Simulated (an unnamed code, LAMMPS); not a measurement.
# How settings change the result for glassy 76SiO2-24MgO (mol %) (94 atoms), part 4 of 4

One fixed geometry of glassy 76SiO2-24MgO (mol %) (94 atoms) is solved on a ladder of settings. A setting counts as converged where the r.m.s. difference of forces stays under 1 % of the r.m.s. force.

unnamed code; Kohn-Sham DFT, PBE, PAW (set soft_2), plane waves.

The cell: 26 Si, 8 Mg and 60 O. The quench rate of 50 K/ps is many orders above laboratory rates. The starting topology of bonds comes from the classical model. Only the Γ point is sampled in the main run, in a cell whose shortest periodic width is 11 Å.

So far. Step 11 (K-mesh 2×2×2): Forces differ from the reference by 3.9 meV/Å r.m.s., 0.31 % of their size, within a tolerance of 1 %; the energy by -1.0 meV/atom and the gap by +0.0086 eV. It took 60 s and 9 cycles; the reference's time can't be set against it, since the two runs asked for unlike analyses. Step 12 (With scf.occupations.method = "cold" and …): Forces differ from the reference by 0.006 meV/Å r.m.s., 5.0e-4 % of their size, well within a tolerance of 1 %.

## 15. Structure statistics

Bonds and neighbours are counted at the geometry of the runs.

Density 2.49 g/cm³, 13.37 Å³ an atom.

Pair distribution functions g(r), in bins of 0.2 Å:

| r (Å) | total | O-O | O-Si | O-Mg | Si-Si | Si-Mg | Mg-Mg |
| --- | --- | --- | --- | --- | --- | --- | --- |
| 1.50 | 1.67 | 0.00 | 4.71 | 0.00 | 0.00 | 0.00 | 0.00 |
| 1.70 | 2.83 | 0.00 | 7.99 | 0.00 | 0.00 | 0.00 | 0.00 |
| 1.90 | 0.31 | 0.00 | 0.00 | 2.81 | 0.00 | 0.00 | 0.00 |
| 2.10 | 0.42 | 0.00 | 0.00 | 3.87 | 0.00 | 0.00 | 0.00 |
| 2.30 | 0.07 | 0.00 | 0.00 | 0.60 | 0.00 | 0.00 | 0.00 |
| 2.50 | 1.00 | 2.45 | 0.00 | 0.00 | 0.00 | 0.00 | 0.00 |
| 2.70 | 1.42 | 3.37 | 0.00 | 0.29 | 0.00 | 0.34 | 0.00 |
| 2.90 | 0.65 | 1.13 | 0.07 | 0.26 | 1.22 | 0.56 | 1.76 |
| 3.10 | 0.89 | 0.57 | 0.27 | 0.55 | 4.29 | 2.97 | 4.86 |
| 3.30 | 0.79 | 0.56 | 0.65 | 1.14 | 1.26 | 2.19 | 1.50 |
| 3.50 | 0.83 | 0.84 | 0.89 | 0.69 | 0.00 | 1.77 | 2.59 |
| 3.70 | 1.14 | 0.90 | 1.75 | 1.14 | 0.21 | 0.35 | 0.00 |
| 3.90 | 1.21 | 0.71 | 1.88 | 1.52 | 0.49 | 1.25 | 0.00 |
| 4.10 | 1.20 | 0.73 | 1.86 | 1.35 | 0.79 | 0.57 | 0.90 |
| 4.30 | 1.16 | 0.82 | 1.42 | 1.57 | 1.28 | 0.92 | 0.83 |
| 4.50 | 1.06 | 1.00 | 0.87 | 1.44 | 1.69 | 1.19 | 0.74 |
| 4.70 | 1.03 | 1.23 | 0.79 | 1.09 | 0.94 | 1.08 | 1.46 |
| 4.90 | 1.05 | 1.33 | 0.61 | 1.18 | 1.36 | 1.11 | 0.67 |
| 5.10 | 1.01 | 1.27 | 0.76 | 0.56 | 1.32 | 1.20 | 1.20 |
| 5.30 | 0.98 | 1.12 | 0.93 | 0.74 | 1.10 | 0.67 | 0.55 |

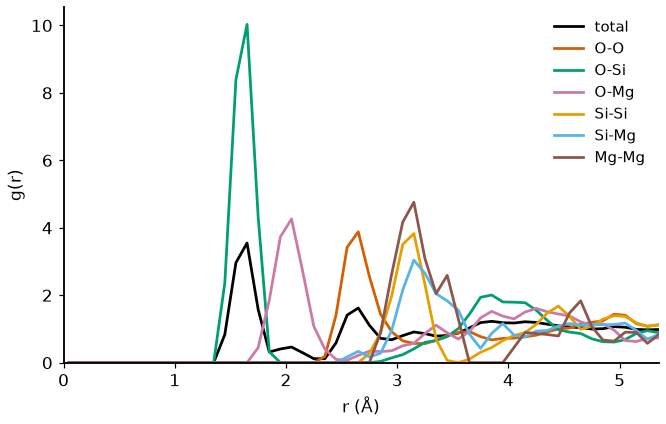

Pair distribution functions, lightly smoothed.

Bonds by pair of elements; cutoffs follow the first minimum of g(r), held within bounds set by covalent radii, and pairs that aren't listed don't count as bonded:

| pair A-B | cutoff (Å) | bonds | mean length (Å) | spread (Å) | shortest (Å) | B about A | A about B |
| --- | --- | --- | --- | --- | --- | --- | --- |
| O-Si | 2.08 | 104 | 1.62 | 0.047 | 1.52 | 1.73 | 4 |
| O-Mg | 2.52 | 29 | 2.05 | 0.113 | 1.86 | 0.483 | 3.62 |

How many atoms have how many bonded neighbours:

| element | mean | 2 | 3 | 4 |
| --- | --- | --- | --- | --- |
| Mg | 3.62 | 0 | 3 | 5 |
| O | 2.22 | 47 | 13 | 0 |
| Si | 4 | 0 | 0 | 26 |

Oxygen atoms by the number of network formers (Si, P, Ge, B, Al, As, Ga) bound to them:

| network formers bound to O | O atoms | per cent |
| --- | --- | --- |
| 0 | 0 | 0 |
| 1 | 16 | 26.7 |
| 2 | 44 | 73.3 |

Network units: each former by its oxygen neighbours and how many of them bridge to another former:

| former | O neighbours | bridging O | atoms |
| --- | --- | --- | --- |
| Si | 4 | 1 | 1 |
| Si | 4 | 3 | 13 |
| Si | 4 | 4 | 12 |

Rings of the network by King's shortest-path rule, up to 12 atoms, one path for each pair of neighbours; H, halogens, alkali and alkaline-earth atoms are left out, and the last column divides by all other atoms, bonded or not:

| ring size (atoms) | rings | per network atom |
| --- | --- | --- |
| 8 | 4 | 0.047 |
| 10 | 4 | 0.047 |
| 12 | 8 | 0.093 |

For some of the pairs, g(r) has its first main peak near 2.6 Å (O-O), 1.6 Å (O-Si), 2.0 Å (O-Mg), 3.1 Å (Si-Si), 3.1 Å (Si-Mg) and 3.1 Å (Mg-Mg). By these cutoffs 62 % of Mg atoms have 4, 78 % of O atoms have 2 and all Si atoms have 4 bonded neighbours. 73 % of the oxygens bridge two formers (Si) and 27 % are non-bridging. The commonest Si unit has 4 oxygens, 3 of them shared with other formers (13 of 26 atoms). Rings of 12 atoms are the most common (50 % of those counted); sizes run from 8 to 12, where the search stops.

Local excerpt of 10 atoms (numbers count through the whole input) about O60, which has 3 bonded neighbours where the commonest count for O is 2; x, y, z are measured from there.

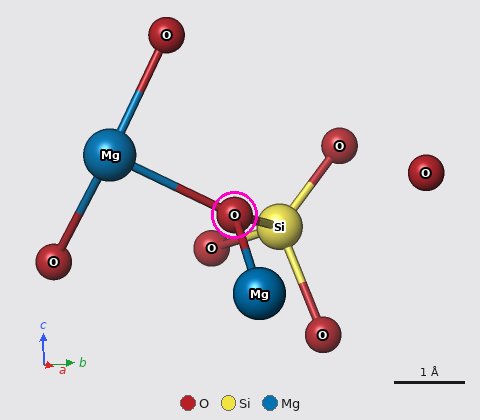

The atoms of the table, within 2.9 Å (arrows a, b, c point along x, y, z); some may hide others; the central atom is ringed.

| atom | x | y | z | distance (Å) | bonds | Löwdin charge (e) | Fx | Fy | Fz (eV/Å) |
| --- | --- | --- | --- | --- | --- | --- | --- | --- | --- |
| O60 | 0.00 | 0.00 | 0.00 | 0.00 | 3 | -1.06 | 1.54 | -1.24 | -0.39 |
| Si4 | -1.37 | 0.93 | -0.28 | 1.68 | 4 | 1.64 | -0.27 | -2.20 | -1.60 |
| Mg27 | 0.15 | -1.85 | 0.95 | 2.09 | 4 | 1.61 | -1.23 | 0.37 | -0.19 |
| Mg34 | 1.95 | -0.06 | -1.03 | 2.21 | 4 | 1.61 | -0.71 | 0.68 | 0.04 |
| O69 | -0.96 | 1.45 | -1.85 | 2.54 | 2 | -0.82 | 0.03 | 0.75 | -0.53 |
| O93 | -0.98 | -2.49 | -0.64 | 2.75 | 3 | -1.08 | 0.63 | 0.08 | 0.52 |
| O65 | -1.78 | 1.93 | 0.83 | 2.76 | 2 | -1.03 | -0.18 | 2.43 | 2.02 |
| O39 | 0.24 | -0.98 | 2.66 | 2.85 | 3 | -1.07 | 1.17 | -0.20 | 0.11 |
| O78 | -2.77 | 0.20 | -0.65 | 2.85 | 2 | -1.02 | -0.96 | -0.42 | -1.35 |
| O40 | 1.21 | 2.60 | 0.58 | 2.93 | 2 | -0.80 | -1.63 | -0.05 | -0.84 |

The column of bonds counts only the pairs O-Si within 2.08 Å, O-Mg within 2.52 Å; other neighbours, such as metal atoms beside each other in a compound, aren't counted, and periodic images can show an atom twice.

## 16. Results

```yaml
free_energy_per_atom: -702.7815 eV/atom
pressure: 3.423 GPa
r_m_s_force_component: 1.265 eV/Å
spacing_of_highest_filled_and_lowest_empty_level: 2.259 eV
wall_time_of_the_10_dft_runs: 3.7 min
```

Tightening the reference moves its forces by 0.040 % with a cutoff of 600 eV, 0.31 % with the k-mesh 2×2×2 and 0.0014 % with the preset high at the same cutoff, within the tolerance. Of the other numerical variants, scf.occupations.method = "cold" and scf.occupations.width = 0.01 (5.0e-4 %) and support functions low (0.049 %) stay within 1 % of the reference; cutoff 300 eV (1.4 %) lies over 1 %. Among the changes of functional, dispersion, potentials or spin set against this reference, JTH PAW set (1380 eV) moves the forces most, by 77 meV/Å r.m.s. (6.1 %). At 94 atoms the run with support functions low takes roughly 7.9 times the time of plane waves (whose run also made extra analyses, so the like-for-like ratio is larger), in 13 SCF cycles against 9. Differences between support functions and plane waves include what basis error the plane-wave run still has.

The highest filled and lowest empty levels differ by 2.26 eV (at Γ alone); a semilocal functional tends to put such gaps too low. In a disordered cell it changes from sample to sample, and tail or defect levels can set it. With the cutoffs above, 62 % of Mg atoms have 4, 78 % of O atoms have 2 and all Si atoms have 4 bonded neighbours. 73 % of the oxygens bridge two formers (Si) and 27 % are non-bridging.

What to keep in mind: The force components of 1.3 eV/Å r.m.s. come partly from thermal motion and partly from the difference between the classical potential and DFT. The stress is far from hydrostatic: its diagonal is 0.1, 2.9, 7.2 GPa, compression counted positive. The pressure of 3.4 GPa is that of one thermal frame, in which the classical model's bond lengths enter as well as the volume, without the kinetic term.

Wall times in the study that this comes from, which may hold more runs than are used here (Mg4Si13O30, 94 atoms), on shared hosts:

| program | run | level | k-mesh | cutoff | hardware | runs | wall time |
| --- | --- | --- | --- | --- | --- | --- | --- |
| unnamed code | SCF and DOS | PBE | 1×1×1 | 420 eV | 8 threads of Intel Xeon 6975P-C (Granite Rapids) | 3 | 7.6 to 9.4 s each |
| unnamed code | SCF and DOS | PBE | 1×1×1 | 600 eV | 8 threads of Intel Xeon 6975P-C (Granite Rapids) | 1 | 10 s |
| unnamed code | SCF and DOS | PBEsol | 1×1×1 | 420 eV | 8 threads of Intel Xeon 6975P-C (Granite Rapids) | 1 | 7.9 s |
| unnamed code | SCF and DOS | PBE, low-accuracy support functions | 1×1×1 | 420 eV | 8 threads of Intel Xeon 6975P-C (Granite Rapids) | 1 | 61 s |
| unnamed code | SCF and DOS (altered settings) | PBE | 1×1×1 | 300 eV | 8 threads of Intel Xeon 6975P-C (Granite Rapids) | 1 | 4.7 s |
| unnamed code | SCF and DOS | RPBE | 1×1×1 | 420 eV | 8 threads of Intel Xeon 6975P-C (Granite Rapids) | 1 | 7.6 s |
| unnamed code | SCF and DOS | PBE | 1×1×1 | 1380 eV | 8 threads of Intel Xeon 6975P-C (Granite Rapids) | 1 | 48 s |
| unnamed code | SCF and DOS | PBE | 2×2×2 | 420 eV | 8 threads of Intel Xeon 6975P-C (Granite Rapids) | 1 | 60 s |

[Logs are printed without paths, hosts, clocks, repeated set-up lines and the standing remarks that a program may print on its own settings, such as how far it seeks lower states.]

[Hosts, paths, dates, database ids (printed as entryN), source tags and the programs' standing remarks are cut or masked in the printed files.]
